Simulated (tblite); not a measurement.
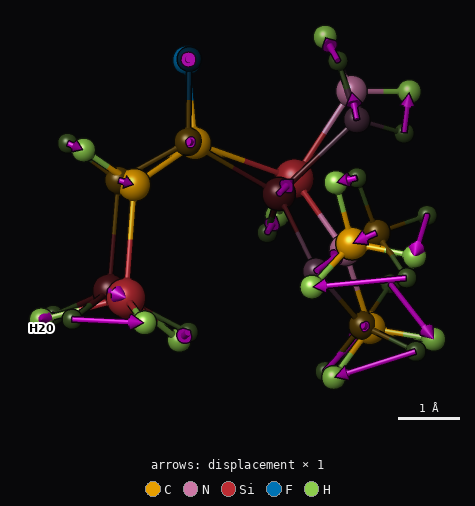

A relaxation of C4H13FN2Si2. The starting structure is drawn faded, the final one solid; purple arrows show the displacements, at their true length. The two geometries are superimposed by the best rigid fit.

The picture is a ball-and-stick view, seen face on.

Level of theory: GFN2-xTB geometry optimisation, gas phase in tblite 0.8.0. 

**Which element moves most?**

Hydrogen: up to 1.57 Å, against 0.78 Å for nitrogen.

**What did the optimiser do to the structure, and how much energy did it gain?**

An H atom moves most after the best rigid fit: 1.57 Å. Largest moves by element: H 1.57 Å, N 0.78 Å, Si 0.49 Å, C 0.45 Å, F 0.37 Å. Among the contacts that change: Si–Si 3.301 → 3.700 Å, N–Si 1.791 → 1.715 Å, C–Si 1.838 → 1.903 Å, N–Si 1.775 → 1.720 Å. Bond angles that change, for instance: C–N–Si 104.5° → 124.5°, C–N–Si 106.5° → 121.6°, C–N–C 104.7° → 112.8°. Groups turn about C–Si by about 30°, N–Si by about 25°. Over 250 geometry steps the energy falls by 29.9 kcal/mol. Cost: 2.7 s on 1 thread of Arm Neoverse V1 (shared host).
